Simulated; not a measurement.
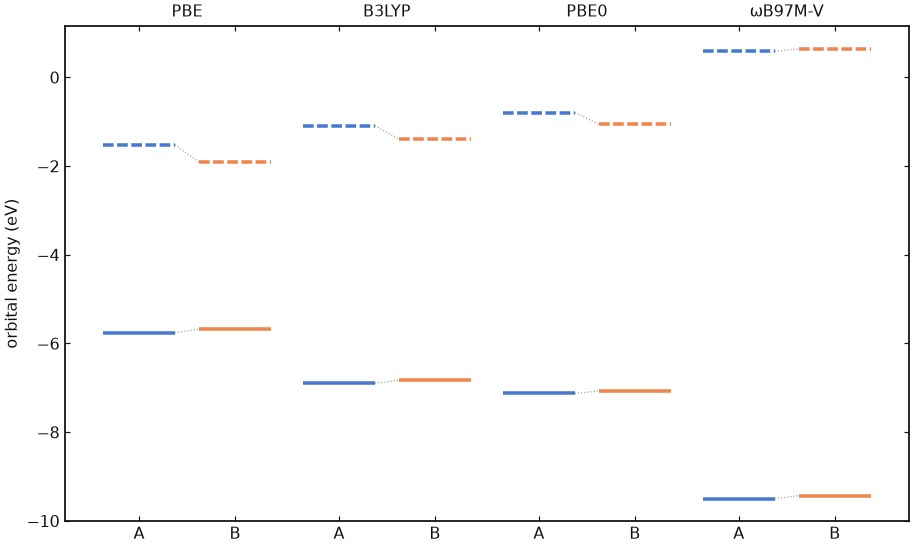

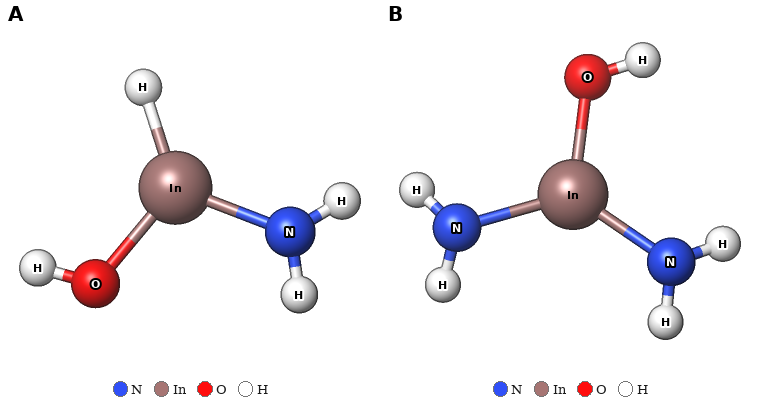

One change: A, InNH₄O (SMILES [NH2][InH][OH]), becomes B, InN₂H₅O (SMILES [NH2][In]([NH2])[OH]). H on In is replaced by NH₂. HOMO (solid) and LUMO (dashed) computed in def2-TZVPP at PBE0-D4/def2-TZVP geometries, both minima by their frequencies, gas phase. Empty levels above zero depend strongly on the basis.

What does the change do to HOMO and LUMO?

Answer. PBE: the HOMO rises by 0.08 eV, the LUMO falls by 0.39 eV, and the separation goes from 4.24 to 3.77 eV. B3LYP: the HOMO rises by 0.06 eV, the LUMO falls by 0.31 eV, and the separation goes from 5.81 to 5.43 eV. PBE0: the HOMO rises by 0.05 eV, the LUMO falls by 0.26 eV, and the separation goes from 6.33 to 6.02 eV. ωB97M-V: the HOMO rises by 0.07 eV, the LUMO rises by 0.06 eV, and the separation goes from 10.09 to 10.07 eV.

Do the functionals agree on the effect?

Answer. Not on every direction; the HOMO shift lies between 0.05 and 0.08 eV and the LUMO shift between −0.39 and 0.06 eV, while the separations themselves differ by up to 6.3 eV between functionals.

Note: core potentials past krypton; spin-orbit coupling is left out, and with In it can shift these values.
